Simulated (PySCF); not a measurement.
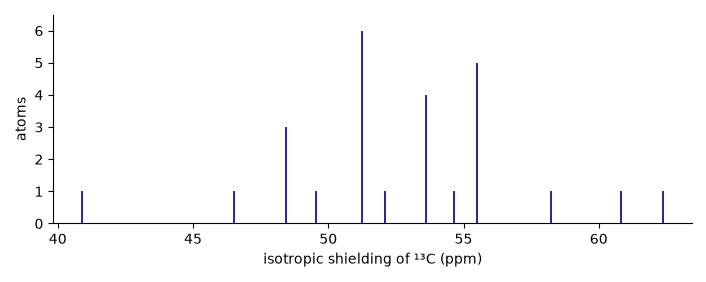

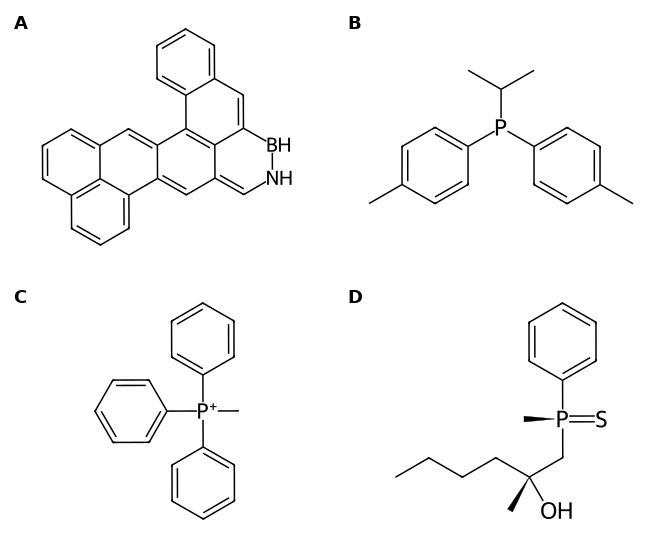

The sticks are computed shieldings of one of the molecules, for one fixed geometry (GFN2-xTB) with near-equal lines merged to their mean. Low shielding means a high chemical shift. Method: GIAO PBE0/pcSseg-1 NMR shielding, non-relativistic, IEF-PCM chloroform (PySCF 2.14.0).

> Match the spectrum to a structure.

A, `B1NC=c2cc3c4cccc5cccc(cc3c3c2c1cc1ccccc13)c54`. Its 26 C atoms give lines at 40.9, 46.5, 48.4 (3 atoms), 49.5, 51.2 (6 atoms), 52.1, 53.6 (4 atoms), 54.7, 55.5 (5 atoms), 58.2, 60.8, 62.4 ppm.

The geometry is semi-empirical. Around B such bond lengths and angles can be off by a tenth of an ångström or more and by several degrees, and values that hang on the shape move with them.

Timing: 4 timed runs behind this (PBE0/pcSseg-1 NMR shielding; inputs of 38 to 44 atoms) needed 22 s to 4.8 min of wall time each, on 2 to 4 threads of various Arm Neoverse and Intel Xeon processors. The hosts were shared with other jobs, which can slow a run.
